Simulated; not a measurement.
# Au: the order of phases at one pressure

Aim: bring Au in several structures (fcc, bcc, hcp, dhcp, simple hexagonal, beta tin) to one pressure and rank them by enthalpy. The pressure is set by scaling the first phase. Methods of the runs shown: LAPW. Companion runs by PAW are cited.

Computed with an electronic-structure code (DFT, PBEsol, all-electron LAPW, scalar-relativistic, unless a step's input says otherwise).

1 further run of the same task is left out (it didn't finish). Runs told in other sessions of the task aren't counted.

### 1 The starting structure

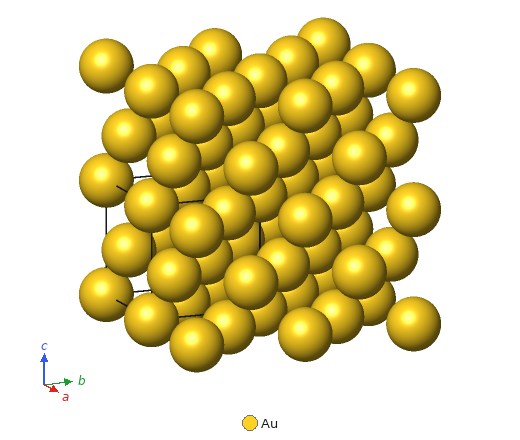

Start, viewed slightly off an axis; gold amber. 2×2×2 cells are drawn. Atoms on the faces are drawn again on the opposite ones. The cell drawn here is the conventional one.

As a file:

```cif
data_structure
_symmetry_space_group_name_H-M 'P 1'
_symmetry_Int_Tables_number 1
_cell_length_a 2.2933
_cell_length_b 2.2933
_cell_length_c 2.2933
_cell_angle_alpha 60.000
_cell_angle_beta 60.000
_cell_angle_gamma 60.000
_cell_volume 8.53
loop_
_atom_site_label
_atom_site_type_symbol
_atom_site_fract_x
_atom_site_fract_y
_atom_site_fract_z
_atom_site_occupancy
Au1 Au 0.00000 0.00000 0.00000 1
```

### 2 Fcc relaxed under pressure, LAPW

input.yaml

```yaml
crystal:
  lattice:
    - [0.0, 1.6215747067, 1.6215747067]
    - [1.6215747067, 0.0, 1.6215747067]
    - [1.6215747067, 1.6215747067, 0.0]
  atoms:
    - { symbol: Au, position: [0.0, 0.0, 0.0] }
kpoints:
  mp_grid: { grid: [20, 20, 20] }
scf:
  occupations: { method: fermi_dirac, width: 0.05 }
hamiltonian:
  xc: pbesol
  pseudopotentials: { kind: all_electron, lapw: { basis_error: 0.0005 } }
output:
  forces: true
  stress: true
  eigenvalues: true
relax:
  f_tol: 0.005
  max_steps: 12
  cell: { p_target: 780.0, stress_tol: 0.39 }
```

The run is started by

```console
> dft run input.yaml --threads 1 --pin off --max-ram 3584MiB --backend cpu --events-out ev --progress --plain --runs-dir out
```

Log:

```text
The last accepted step is kept in <dir> (removed where the run ends without a failure and the disk answers)
LAPW: plane waves up to 11.367 Å⁻¹, error target 5.0e-4 eV per atom; small_component_spin mean_spin; Au in spheres of 1.112 Å, 49 of its electrons in bands, Dirac shells []
Engine: dft
Pseudopotentials: kind: all_electron
Pseudopotential: Au, LAPW, valence charge 49, Koelling and Harmon's equation, gaussian nucleus
Functional definition: PBEsol
  exchange = pbesol_x
  correlation = pbesol_c
Crystal: 1 atoms, lattice volume = 8.528 Å³
Basis set: ecut = 492.3050328475038 eV, 181 PW (Γ), exchange–correlation at level 2
Bands: 30, of which v1, the nominal top of the filled ones, is band 25 counted from 1 (24 counted from 0)
Symmetry: 48 space group operations
Space group: Fm-3m (ITA 225), of the structure as read, at distance tolerance 2.0e-5 Å
k-points: 256 of 8000
Non-local potential: Au, projectors of the file, none
Initial density: superposition of atomic densities (chi_scale 0.1, normalization cell)
Initial wavefunctions: plane waves of lowest kinetic energy (no species holds an atomic orbital)
Functional: x = pbesol(κ = 0.804, μ = 0.12345679012345678), c = pbesol(β = 0.046)
iter 1 solved again at ethr=7.03e-5 eV; its pass at ethr=1.00e-1 eV (dr2=3.44e-2 eV) is discarded
SCF iter   1: F=—  HF=-517072.463419 eV  |F-HF|=—  |Δ(HF+E_count)|=         —  Δρ=3.32e-2  dr2=3.46e-2  ethr=7.03e-5  ⟨swp⟩=3.0  Hψ=48911  notcnv=0
preconditioner: auto → none  [metal: Δε(μ)=0.074 eV  Ē_g=27.780 eV  σ=0.050 eV  W_gap=0.34  n_scr=8 (ndim 8)  ℏωp=42.2 eV  f_vac=0.000  D(μ)=0.23/eV (n_scr^D=0)  sad-step TF]
SCF iter   2: F=—  HF=-517072.436308 eV  |F-HF|=—  |Δ(HF+E_count)|=   2.71e-2  Δρ=1.83e-2  dr2=1.30e-2  ethr=7.03e-5  ⟨swp⟩=2.0  Hψ=22225  notcnv=0
iter 3 solved again at ethr=1.65e-6 eV; its pass at ethr=2.64e-5 eV (dr2=8.10e-4 eV) is discarded
SCF iter   3: F=—  HF=-517072.431085 eV  |F-HF|=—  |Δ(HF+E_count)|=   5.22e-3  Δρ=4.10e-3  dr2=8.10e-4  ethr=1.65e-6  ⟨swp⟩=2.0  Hψ=37258  notcnv=0
SCF iter   4: F=—  HF=-517072.431046 eV  |F-HF|=—  |Δ(HF+E_count)|=   3.89e-5  Δρ=3.80e-4  dr2=6.82e-6  ethr=1.65e-6  ⟨swp⟩=2.0  Hψ=21663  notcnv=0
SCF iter   5: F=—  HF=-517072.430907 eV  |F-HF|=—  |Δ(HF+E_count)|=   1.39e-4  Δρ=8.17e-5  dr2=3.17e-7  ethr=1.39e-8  ⟨swp⟩=3.0  Hψ=22111  notcnv=0
SCF iter   6: F=-517072.430907 eV  HF=-517072.430907 eV  |F-HF|=8.73e-10  |Δ(HF+E_count)|=   3.26e-9  Δρ=8.43e-6  dr2=1.58e-9  ethr=6.47e-10  ⟨swp⟩=2.0  Hψ=21667  notcnv=0
SCF 1 converged in 6 iterations: F = -517072.430907 eV  dr2 = 1.58e-9
relax step   1: F+E_penalty+E_count = -517072.43090713 eV  Δ(F+E_penalty+E_count) = +0.000e0 eV  max|allowed force component| = 0.000e0 eV/Å  Δτ_max = 0.0000 Å  P = +779.495 GPa  Ω = 8.528 Å³  (6 SCF iters, accepted)
Crystal: 1 atoms, lattice volume = 8.523 Å³
Basis set: ecut = 492.48496731760406 eV, 181 PW (Γ), exchange–correlation at level 2
Initial density: handed on by an earlier stage of this run
Initial wavefunctions: those handed on with the density
iter 1 solved again at ethr=6.03e-12 eV; its pass at ethr=1.00e-1 eV (dr2=2.95e-9 eV) is discarded
SCF iter   1: F=—  HF=-517072.408147 eV  |F-HF|=—  |Δ(HF+E_count)|=         —  Δρ=4.09e-5  dr2=6.01e-8  ethr=1.31e-11 (applied; sched 6.03e-12)  ⟨swp⟩=6.2  Hψ=45033  notcnv=0
preconditioner: auto → none  [metal: Δε(μ)=0.071 eV  Ē_g=27.892 eV  σ=0.050 eV  W_gap=0.33  n_scr=8 (ndim 8)  ℏωp=42.2 eV  f_vac=0.000  D(μ)=0.24/eV (n_scr^D=0)]
iter 2 solved again at ethr=1.00e-12 eV; its pass at ethr=6.03e-12 eV (dr2=2.79e-10 eV) is discarded
SCF iter   2: F=-517072.408146 eV  HF=-517072.408146 eV  |F-HF|=2.77e-8  |Δ(HF+E_count)|=   3.53e-7  Δρ=3.55e-6  dr2=2.79e-10  ethr=6.61e-12 (applied; sched 1.00e-12)  ⟨swp⟩=2.0  Hψ=38665  notcnv=0
SCF 2 converged in 2 iterations: F = -517072.408146 eV  dr2 = 2.79e-10
relax step   2: F+E_penalty+E_count = -517072.40814627 eV  Δ(F+E_penalty+E_count) = +2.276e-2 eV  max|allowed force component| = 0.000e0 eV/Å  Δτ_max = 0.0000 Å  P = +781.188 GPa  Ω = 8.523 Å³  (2 SCF iters, rejected (line search))
Crystal: 1 atoms, lattice volume = 8.526 Å³
Basis set: ecut = 492.35870010428124 eV, 181 PW (Γ), exchange–correlation at level 2
iter 1 solved again at ethr=4.14e-12 eV; its pass at ethr=1.00e-1 eV (dr2=2.03e-9 eV) is discarded
SCF iter   1: F=—  HF=-517072.424122 eV  |F-HF|=—  |Δ(HF+E_count)|=         —  Δρ=2.96e-5  dr2=2.83e-8  ethr=1.27e-11 (applied; sched 4.14e-12)  ⟨swp⟩=6.0  Hψ=44235  notcnv=0
preconditioner: auto → none  [metal: Δε(μ)=0.070 eV  Ē_g=27.884 eV  σ=0.050 eV  W_gap=0.33  n_scr=8 (ndim 8)  ℏωp=42.2 eV  f_vac=0.000  D(μ)=0.24/eV (n_scr^D=0)]
SCF iter   2: F=-517072.424121 eV  HF=-517072.424121 eV  |F-HF|=1.42e-8  |Δ(HF+E_count)|=   1.47e-7  Δρ=3.08e-6  dr2=2.44e-10  ethr=9.86e-12 (applied; sched 4.14e-12)  ⟨swp⟩=3.0  Hψ=23091  notcnv=0
SCF 3 converged in 2 iterations: F = -517072.424121 eV  dr2 = 2.44e-10
relax step   3: F+E_penalty+E_count = -517072.42412147 eV  Δ(F+E_penalty+E_count) = +6.786e-3 eV  max|allowed force component| = 0.000e0 eV/Å  Δτ_max = 0.0000 Å  P = +780.000 GPa  Ω = 8.526 Å³  (2 SCF iters, accepted)
iter 1 solved again at ethr=1.00e-12 eV; its pass at ethr=1.00e-1 eV (dr2=2.93e-10 eV) is discarded
SCF iter   1: F=—  HF=-517072.424121 eV  |F-HF|=—  |Δ(HF+E_count)|=         —  Δρ=3.08e-6  dr2=2.44e-10  ethr=1.35e-11 (applied; sched 1.00e-12)  ⟨swp⟩=3.6  Hψ=38403  notcnv=0  reapply=2
preconditioner: auto → none  [metal: Δε(μ)=0.070 eV  Ē_g=27.885 eV  σ=0.050 eV  W_gap=0.33  n_scr=8 (ndim 8)  ℏωp=42.2 eV  f_vac=0.000  D(μ)=0.24/eV (n_scr^D=0)]
SCF iter   2: F=-517072.424121 eV  HF=-517072.424121 eV  |F-HF|=4.66e-10  |Δ(HF+E_count)|=   4.71e-9  Δρ=1.91e-6  dr2=8.89e-11  ethr=9.21e-12 (applied; sched 1.00e-12)  ⟨swp⟩=2.0  Hψ=21663  notcnv=0
SCF 4 converged in 2 iterations: F = -517072.424121 eV  dr2 = 8.89e-11
relax step   4: F+E_penalty+E_count = -517072.42412148 eV  Δ(F+E_penalty+E_count) = -3.492e-9 eV  max|allowed force component| = 0.000e0 eV/Å  Δτ_max = 0.0000 Å  P = +780.001 GPa  Ω = 8.526 Å³  stress off target by 7.10e-4 GPa  SCF on the basis re-selected at this cell (its energy is not comparable with the rows above)  (2 SCF iters)
basis re-selected at this cell: Δ(F+E_penalty+E_count) = -3.492e-9 eV, ΔP = +0.001 GPa vs the last step (what re-selecting the basis moved, after the strain that the cell walked since its last selection, with what the two solves' SCF thresholds leave and, on support functions, any second-order correction that the steps lacked; it is no measure of the basis error at this ecutwfc). This SCF's stress stands 7.10e-4 GPa from its target on what of the cell is left free (relax.cell.stress_tol is 3.90e-1 GPa) and its largest allowed force component is 0.00e0 eV/Å (relax.f_tol is 5.00e-3 eV/Å): within both
SCF converged after 2 iterations
Free energy (F): -517072.424121 eV
Harris-Foulkes:  -517072.424121 eV  (|F-HF|=4.66e-10)
Internal energy: -517072.422142 eV  (E = F + TS)
E sigma→0 (E₀):  -517072.423132 eV
Entropy (-TS):   -0.001979 eV (-1.979 meV/atom)
Fermi energy:    58.686698 eV
--- Per-component energies (eV) ---
  E_band       = -5547.449460
  E_kinetic    = 589420.928050
  E_xc         = -9789.147606
  E_electrostatic = -1096704.202587  (all electrons and nuclei)
  E_smearing   = -0.001979  (= −TS)
  E_closure    = 0.000000  (closes the sum)
  E_atoms      = -517078.755165  (free atoms, spherical and without spin; not in F)
  Σ components = -517072.424121   (vs F -517072.424121, Δ=0.00e0)
  Basis errors (estimates in eV, not in F): energy 1.1e-4 per atom: plane waves 1.1e-4 (5.6e-5 summed), levels above the bands 3.8e-237, relativity 2.6e-8, radial functions 7.7e-6, core shells 5.8e-7; eigenvalues (radial functions only) 3.6e-6; not estimated: angular momenta, meshes, grids; target (lapw.basis_error) 5.0e-4; muffin-tin radii Au 1.112 Å
--- Forces (eV/Å), atoms counted from 1 ---
  atom   1  Au    -0.00000000     0.00000000     0.00000000
  max |Σ_I F_I| component: 4.47e-30 eV/Å
--- Stress (GPa, compression-positive) ---
      780.000710       0.000000      -0.000000
        0.000000     780.000710       0.000000
       -0.000000       0.000000     780.000710
  P = ⅓ Tr σ = 780.0007 GPa (7800.007 kbar)
--- Band table (eV; the first three rows and the last of 256) ---
  k-point 0: bands = ["-487.9469", "-487.9469", "-487.9469", "-268.1422", "-268.1422", "-268.1422", "-268.1304", "-268.1304", "-52.2127", "-24.2040", "-24.1791", "-24.1791", "-24.1791", "-24.1646", "-24.1646", "-24.1646", "-2.6186", "-2.6186", "-2.6186", "37.7585", "46.2384", "46.2384", "46.2384", "51.0453", "51.0453", "67.4843", "75.8653", "75.8653", "75.8653", "83.7143"]
  k-point 1: bands = ["-487.9469", "-487.9469", "-487.9469", "-268.1422", "-268.1422", "-268.1422", "-268.1304", "-268.1304", "-52.2047", "-24.2036", "-24.1792", "-24.1788", "-24.1788", "-24.1652", "-24.1652", "-24.1646", "-2.6915", "-2.6276", "-2.6276", "37.9457", "46.1310", "46.3228", "46.3228", "50.9744", "50.9744", "67.8238", "75.1869", "76.1857", "76.1857", "84.6504"]
  k-point 2: bands = ["-487.9469", "-487.9469", "-487.9469", "-268.1422", "-268.1422", "-268.1422", "-268.1304", "-268.1304", "-52.1812", "-24.2025", "-24.1793", "-24.1780", "-24.1780", "-24.1669", "-24.1669", "-24.1645", "-2.9007", "-2.6538", "-2.6538", "38.4777", "45.8628", "46.5502", "46.5502", "50.8053", "50.8053", "68.7654", "73.7722", "77.1223", "77.1223", "86.8271"]
  k-point 255: bands = ["-487.9469", "-487.9469", "-487.9469", "-268.1422", "-268.1422", "-268.1421", "-268.1304", "-268.1304", "-51.7649", "-24.1879", "-24.1879", "-24.1834", "-24.1822", "-24.1698", "-24.1698", "-24.1688", "-4.4050", "-4.4050", "-3.6483", "42.3824", "45.0978", "45.0978", "49.8557", "56.0685", "67.1709", "67.4267", "67.4267", "73.3255", "85.4257", "85.4257"]
--- Relaxed structure (3 steps of the walk, 2 accepted, 1 SCFs on fresh bases) ---
  F+E_penalty+E_count = -517072.42412148 eV   max|allowed force component| = 0.000e0 eV/Å   (the final SCF, on the basis selected at the relaxed cell)
  cell:  # Å, volume = 8.5265 Å³
    - [5.095372032895589e-35, 1.6214863282091456, 1.6214863282091456]
    - [1.6214863282091456, 2.7865315804897772e-36, 1.6214863282091456]
    - [1.6214863282091456, 1.6214863282091456, -4.816718874846612e-35]
  atoms:
    - { symbol: Au, position: [0.0, 0.0, 0.0] }
```

Wall time 1.8 min (1 thread of Arm Neoverse V2, shared host); peak memory 0.65 GiB.

The steps of the relaxation:

| step | energy from step 1 (eV/cell) | largest force component (eV/Å) | pressure (GPa) | volume (Å³) |
| --- | --- | --- | --- | --- |
| 1 | 0.0000 | 0.0000 | 779.50 | 8.53 |
| 2x | 0.0228 | 0.0000 | 781.19 | 8.52 |
| 3 | 0.0068 | 0.0000 | 780.00 | 8.53 |
| 4 | 0.0068 | 0.0000 | 780.00 | 8.53 |

Step 1 is the start. Step 4 repeats the geometry before on a plane-wave basis chosen anew for that cell, so the energy can jump there without any move; the table keeps such jumps. 1 step was tried and not accepted (2; marked x where the table lists them).

| input's cell | before | after | change |
| --- | --- | --- | --- |
| a (Å) | 2.293 | 2.293 | -0.0 % |
| b (Å) | 2.293 | 2.293 | -0.0 % |
| c (Å) | 2.293 | 2.293 | -0.0 % |
| volume (Å³/atom) | 8.53 | 8.53 | -0.0 % |

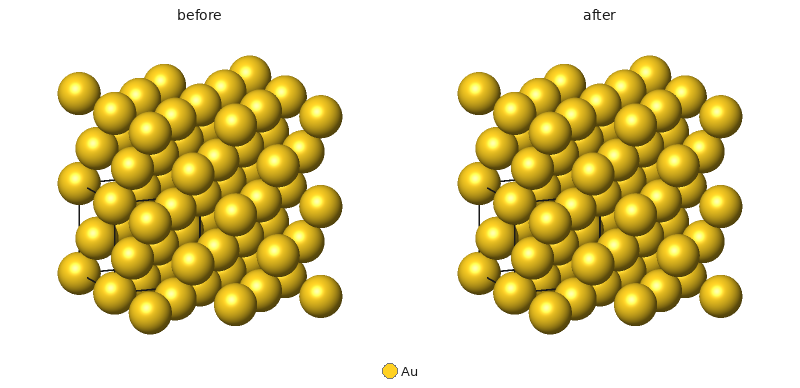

Start (left) and end (right) at the same scale.

This run gives: pressure 780.00 GPa; no gap.

(Part 1 of 4 ends here.)
